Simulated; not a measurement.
Computed against measured: atomisation enthalpy at 298 K

10 molecules with two or more fluorines; the atomisation enthalpy at 298 K in kJ/mol, computed less measured. Shapes, held fixed at every level: PBE0-D4/def2-TZVP. Flexible molecules stand in one conformer, not always the lowest. Thermal terms are harmonic and unscaled (PBE0-D4/def2-TZVP); the spin-orbit lowering of the free atoms is taken from their spectra. Programs: an electronic-structure code. Measured values: Active Thermochemical Tables, CRC Handbook of Chemistry and Physics, NIST-JANAF tables.

Levels: A = SPW92/def2-TZVPP; B = PBE-D4/def2-TZVPP; C = wB97X-V/def2-TZVPP; D = CCSD/def2-TZVPP.

```json
{"molecule": "AlClF2 (SMILES [F][Al]([F])[Cl])", "from tabulated heats": "1609", "A": "+197", "B": "-1", "C": "-13", "D": "-75"}
{"molecule": "CBrF3 (bromofluoroform)", "from tabulated heats": "1719", "A": "+472", "B": "+117", "C": "+6", "D": "-116"}
{"molecule": "CHF3 (trifluoromethane)", "from tabulated heats": "1869", "A": "+420", "B": "+88", "C": "+4", "D": "-94"}
{"molecule": "SiH2F2 (SMILES F[SiH2]F)", "from tabulated heats": "1836", "A": "+198", "B": "-36", "C": "-23", "D": "-85"}
{"molecule": "SO2F2 (sulfuryl fluoride)", "from tabulated heats": "1693", "A": "+535", "B": "+122", "C": "-3", "D": "-176"}
{"molecule": "GeF4 (tetrafluorogermane)", "from tabulated heats": "1880", "A": "+381", "B": "+56", "C": "+19", "D": "-64"}
{"molecule": "SF6 (sulfur hexafluoride)", "from tabulated heats": "1974", "A": "+703", "B": "+129", "C": "-1", "D": "-191"}
{"molecule": "SeF6 (SMILES F[Se](F)(F)(F)(F)F)", "from tabulated heats": "1820", "A": "+706", "B": "+187", "C": "+50", "D": "-121"}
{"molecule": "C2Cl2F4 (dichlorotetrafluoroethane)", "from tabulated heats": "2931", "A": "+762", "B": "+181", "C": "+6", "D": "-217"}
{"molecule": "Si(CH3)F3 (methyltrifluorosilane)", "from tabulated heats": "3292", "A": "+489", "B": "+60", "C": "+30", "D": "-88"}
```

(1) Which level does best on this set, which worst, and which err to one side?

Answers

(1) 
| level | kind | mean error | mean absolute error | worst case |
| --- | --- | --- | --- | --- |
| SPW92/def2-TZVPP | LDA | +486.3 | 486.3 | C2Cl2F4 |
| PBE-D4/def2-TZVPP | GGA | +90.3 | 97.7 | SeF6 |
| wB97X-V/def2-TZVPP | range-separated hybrid | +7.5 | 15.5 | SeF6 |
| CCSD/def2-TZVPP | coupled cluster or CI | -122.7 | 122.7 | C2Cl2F4 |

On this set wB97X-V/def2-TZVPP has the smallest mean absolute error and SPW92/def2-TZVPP the largest. SPW92/def2-TZVPP is too high in 10 of 10; PBE-D4/def2-TZVPP is too high in 8 of 10; CCSD/def2-TZVPP is too low in 10 of 10. The heats of AlClF2, SO2F2, GeF4, SeF6 come from older tables and can be uncertain by 10 kJ/mol or more. Heats of the atoms come from ATcT where it has them. With so many references in doubt the order of the levels isn't settled. The tabulated values of SiH2F2, C2Cl2F4, Si(CH3)F3 are in doubt (older tables, estimates, or at odds with other calculations) and kept here. Over the 7 molecules whose values aren't doubted the mean absolute errors are A 487.7; B 100.0; C 13.7; D 119.6. Correlated wave functions converge slowly with the basis. CCSD also lacks the triples, which bind further. Relativity is left out for Br, Ge, Se. Outer-core shells of Br, Ge, Se are correlated, in sets that cover them unevenly. The set is small.

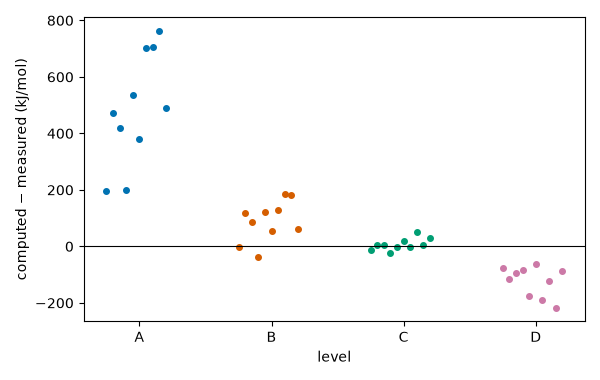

Errors of each level, one point a molecule.

Run times: 50 timed runs behind this (inputs of 4 to 8 atoms) needed 0.3 to 79 s of wall time each (median 3.7 s), on 2 to 4 threads of various AMD EPYC, Arm Neoverse and Intel Xeon processors (where recorded), plus one NVIDIA H100 GPU for 4 of the runs. For example: PBE-D4/def2-TZVPP single point (10 runs), 0.55 to 4.1 s each on 2 to 4 threads; wB97X-V/def2-TZVPP single point (10 runs), 1.4 to 15 s each on 2 to 4 threads; PBE0-D4/def2-TZVP vibrational analysis (10 runs), 4.1 to 79 s each on 2 to 4 threads, plus one NVIDIA H100 GPU for 2 of the runs. Launch command of the longest: `dft run in.yaml --threads 4 --pin off --events-out ev --progress --plain --max-ram 10444MiB`. This isn't a like-for-like benchmark. Some hosts and some GPUs were shared, and the program was a development build.
